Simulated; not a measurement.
# Atomic calculation, with input and output: Lu⁺

System: the lutetium ion Lu⁺ in the configuration [Xe] 4f14 6s2.
Method: scalar-relativistic Kohn-Sham, LDA (Slater exchange, VWN5 correlation), spin-polarised, spherical densities, finite nucleus (the in-house radial solver).

### Results in brief

- outcome: converged
- total energy: −14552.4841 hartree
- kinetic energy: 15892.5279 hartree
- electron–nucleus energy: −35842.4904 hartree
- Hartree energy: 5688.5539 hartree
- exchange–correlation energy: −291.075495 hartree
- radius at density 0.001 e/bohr³: 4.61 bohr
- SCF iterations: 16
- hardware: 1 CPU thread, shared host
- wall time: 6.5 s

### The input
```
Z 71
configuration [Xe] 4f14 6s2 5d0 6p0 7s0 5f0
relativity scalar-relativistic
functional lda,vwn5
spin polarised
nucleus finite rms 5.37 fm
c 137.035999084
```

Energies in input and log are in hartree, lengths in bohr (the nuclear radius in fm).

### Output
```
1s      1   1.0000       -2321.80114721
2s      1   1.0000        -395.56605629
2p      1   3.0000        -348.25908266
3s      1   1.0000         -89.87668958
3p      1   3.0000         -75.67433295
3d      1   5.0000         -58.56663214
4s      1   1.0000         -18.12998220
4p      1   3.0000         -13.46580642
4d      1   5.0000          -7.37481463
4f      1   7.0000          -0.69019019
5s      1   1.0000          -2.57976510
5p      1   3.0000          -1.49428749
6s      1   1.0000          -0.41473560
5d      1   0.0000          -0.34813559
6p      1   0.0000          -0.24540502
7s      1   0.0000          -0.11581541
5f      1   0.0000          -0.03854514
1s      2   1.0000       -2321.80114721
2s      2   1.0000        -395.56605629
2p      2   3.0000        -348.25908266
3s      2   1.0000         -89.87668958
3p      2   3.0000         -75.67433295
3d      2   5.0000         -58.56663214
4s      2   1.0000         -18.12998220
4p      2   3.0000         -13.46580642
4d      2   5.0000          -7.37481463
4f      2   7.0000          -0.69019019
5s      2   1.0000          -2.57976510
5p      2   3.0000          -1.49428749
6s      2   1.0000          -0.41473560
5d      2   0.0000          -0.34813559
6p      2   0.0000          -0.24540502
7s      2   0.0000          -0.11581541
5f      2   0.0000          -0.03854514
Etot -14552.484112491145
Ekin 15892.527874251591
Encl -35842.4904106367
Eh 5688.553918609226
Exc -291.0754947152576
err 8.920600072814497e-09
it 16
```

### Orbitals

| orbital | occupation | energy (eV) | ⟨r⟩ (bohr) | outer maximum (bohr) |
| --- | --- | --- | --- | --- |
| 1s up | 1 | −63179.4 | 0.01934 | 0.0121 |
| 1s down | 1 | −63179.4 | 0.01934 | 0.0121 |
| 2s up | 1 | −10763.9 | 0.08190 | 0.0694 |
| 2s down | 1 | −10763.9 | 0.08190 | 0.0694 |
| 2p up | 3 | −9476.6 | 0.07294 | 0.0566 |
| 2p down | 3 | −9476.6 | 0.07294 | 0.0566 |
| 3s up | 1 | −2445.7 | 0.2129 | 0.196 |
| 3s down | 1 | −2445.7 | 0.2129 | 0.196 |
| 3p up | 3 | −2059.2 | 0.2125 | 0.193 |
| 3p down | 3 | −2059.2 | 0.2125 | 0.193 |
| 3d up | 5 | −1593.7 | 0.1925 | 0.157 |
| 3d down | 5 | −1593.7 | 0.1925 | 0.157 |
| 4s up | 1 | −493.342 | 0.4783 | 0.446 |
| 4s down | 1 | −493.342 | 0.4783 | 0.446 |
| 4p up | 3 | −366.423 | 0.5082 | 0.467 |
| 4p down | 3 | −366.423 | 0.5082 | 0.467 |
| 4d up | 5 | −200.679 | 0.5479 | 0.481 |
| 4d down | 5 | −200.679 | 0.5479 | 0.481 |
| 5s up | 1 | −70.199 | 1.168 | 1.04 |
| 5s down | 1 | −70.199 | 1.168 | 1.04 |
| 5p up | 3 | −40.662 | 1.385 | 1.19 |
| 5p down | 3 | −40.662 | 1.385 | 1.19 |
| 4f up | 7 | −18.781 | 0.7211 | 0.468 |
| 4f down | 7 | −18.781 | 0.7211 | 0.468 |
| 6s up | 1 | −11.286 | 3.235 | 2.84 |
| 6s down | 1 | −11.286 | 3.235 | 2.84 |
| 5d up | 0 | −9.473 | 2.350 | 1.75 |
| 5d down | 0 | −9.473 | 2.350 | 1.75 |
| 6p up | 0 | −6.678 | 4.172 | 3.65 |
| 6p down | 0 | −6.678 | 4.172 | 3.65 |
| 7s up | 0 | −3.151 | 7.446 | 6.89 |
| 7s down | 0 | −3.151 | 7.446 | 6.89 |
| 5f up | 0 | −1.049 | 11.91 | 9.41 |
| 5f down | 0 | −1.049 | 11.91 | 9.41 |

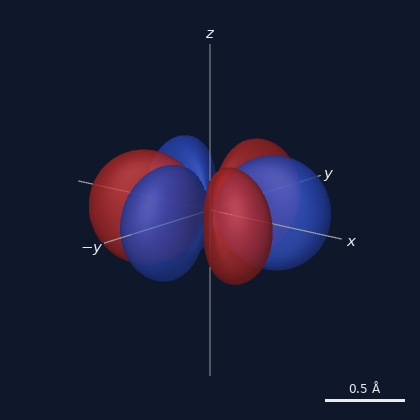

Figure 1. The 4f(y(3x²−y²)) orbital. The radial function comes from the spherical calculation and is multiplied by a real spherical harmonic; the overall sign is chosen so that the largest lobe of P(r) is positive; at the scalar-relativistic level it is the large component. The surface of constant |ψ| that holds about 90 % of the electron is drawn, blue where ψ is positive and red where it is negative. It has three nodal planes that hold the z axis and no radial node. The maximum of P² lies at 0.468 bohr, ⟨r⟩ = 0.721 bohr, 90 % of the charge lies within 1.24 bohr, and the eigenvalue is −18.8 eV, with 14 electrons in the shell.

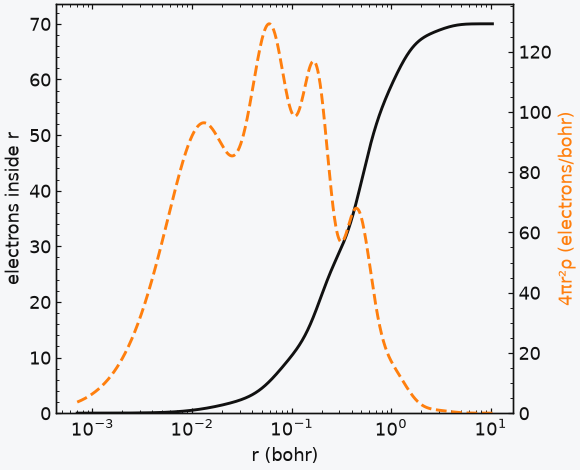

Figure 2. The number of electrons inside radius r (solid) and the radial density 4πr²ρ (dashed). The count levels off at 70 electrons. Half of them lie within 0.402 bohr, 90 % within 1.30 bohr and 99 % within 3.56 bohr. The radial density has minima at 0.0252, 0.108 and 0.316 bohr, where the count stands at 1.9, 11.1 and 29.8; these part the shells that the density resolves.

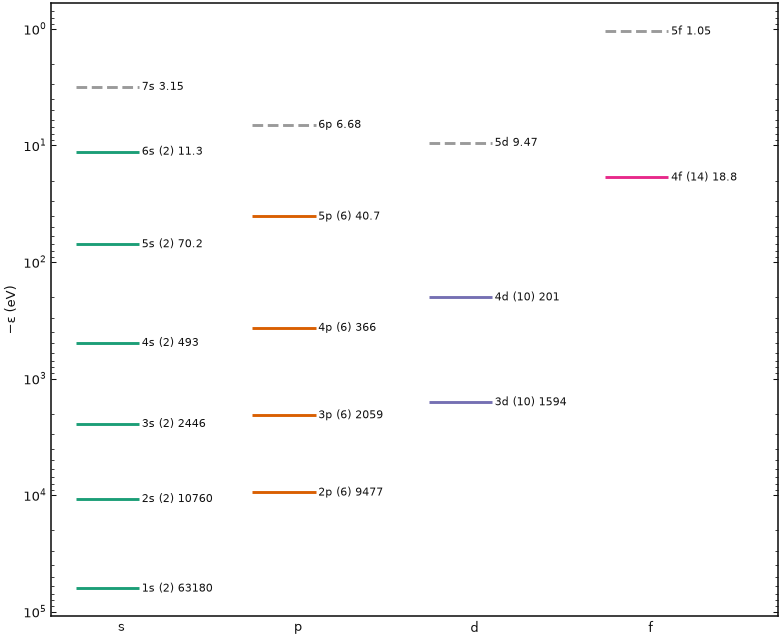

Figure 3. The occupied levels and a few empty ones, on a logarithmic scale of binding energy, are drawn (occupations in brackets, empty levels dashed). The highest occupied level is 6s at −11.3 eV. The highest 5 occupied levels, from the top down, are 6s (−11.3 eV), 4f (−18.8 eV), 5p (−40.7 eV), 5s (−70.2 eV), 4d (−200.7 eV). The lowest empty level drawn is 5d at −9.47 eV.
